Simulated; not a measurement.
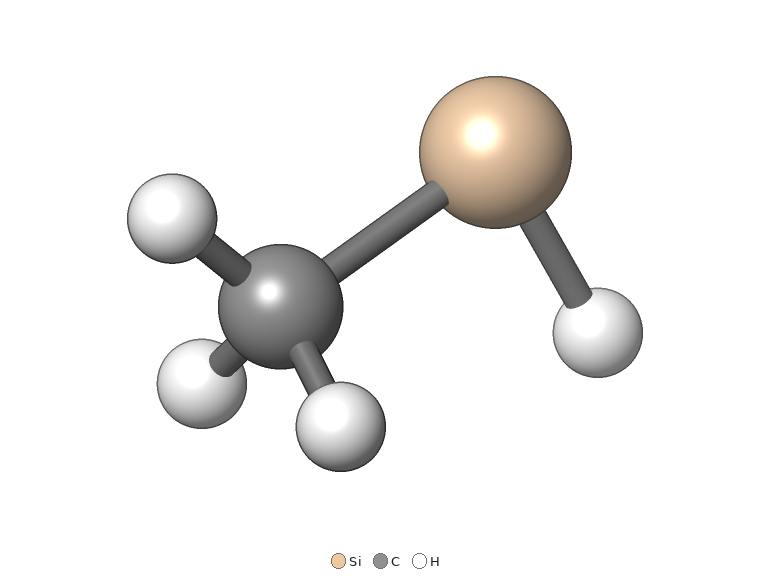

The geometry was computed by an optimisation with PBE0-D4/def2-TZVP. Method: RKS PBE0-D4/def2-TZVP.

Computed properties:

The species is CH₄Si.
- dipole moment: 1.16 D

Run time: the PBE0-D4/def2-TZVP relaxation behind this (6 atoms in its input) took 29 s on 4 threads of AMD EPYC. The host was shared, and the program was a development build.
